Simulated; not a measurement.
## A ladder of methods for SnH2F2 (SMILES [F][SnH2][F])

The species is SnH2F2 (5 atoms), meant as a singlet with charge 0. SMILES: `[F][SnH2][F]`. Geometry: optimised at r2SCAN/def2-SVP.

Each level gives the adiabatic ionisation energy (to the doublet cation, shapes relaxed at r2SCAN/def2-SVP, no zero-point term) (eV). The values are calculated.

```json
{"level": "HF/def2-TZVPP (core potential)", "kind": "Hartree–Fock", "program": "unnamed code", "value (eV)": "11.17", "CPU time (all runs)": "5 s"}
{"level": "PBE/def2-TZVPP (core potential)", "kind": "GGA", "program": "unnamed code", "value (eV)": "11.45", "CPU time (all runs)": "3.4 s"}
{"level": "r2SCAN/def2-TZVPP (core potential)", "kind": "meta-GGA", "program": "unnamed code", "value (eV)": "11.62", "CPU time (all runs)": "6.9 s"}
{"level": "B3LYP/def2-TZVPP (core potential)", "kind": "global hybrid", "program": "unnamed code", "value (eV)": "11.86", "CPU time (all runs)": "4.9 s"}
{"level": "PBE0-D4/def2-TZVPP (core potential)", "kind": "global hybrid", "program": "unnamed code", "value (eV)": "11.76", "CPU time (all runs)": "4.7 s"}
{"level": "wB97M-V/def2-TZVPP (core potential)", "kind": "range-separated hybrid", "program": "unnamed code", "value (eV)": "11.96", "CPU time (all runs)": "15 s"}
{"level": "MP2/def2-TZVPP (core potential)", "kind": "perturbation theory", "program": "unnamed code", "value (eV)": "11.87", "CPU time (all runs)": "6.1 s"}
```

Spin-orbit coupling, which can split open shells on such heavy atoms by tenths of an eV, is left out. The values span 11.17 to 11.96 eV. In the correlated wave-function rows the outer d shell of Sn is correlated, in sets not made for it. Times are those of the runs behind each value, whatever else they computed, on shared processors: orders of magnitude only.

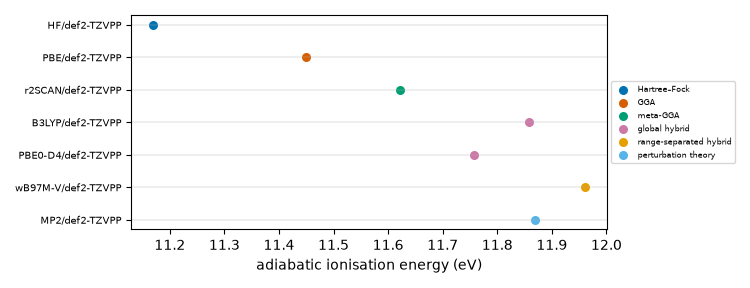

The values of the table, level by level.

Hardware used for the timed runs behind this: one thread of Intel Xeon 6975P-C (Granite Rapids). The hosts were shared with other jobs. The program was a development build.
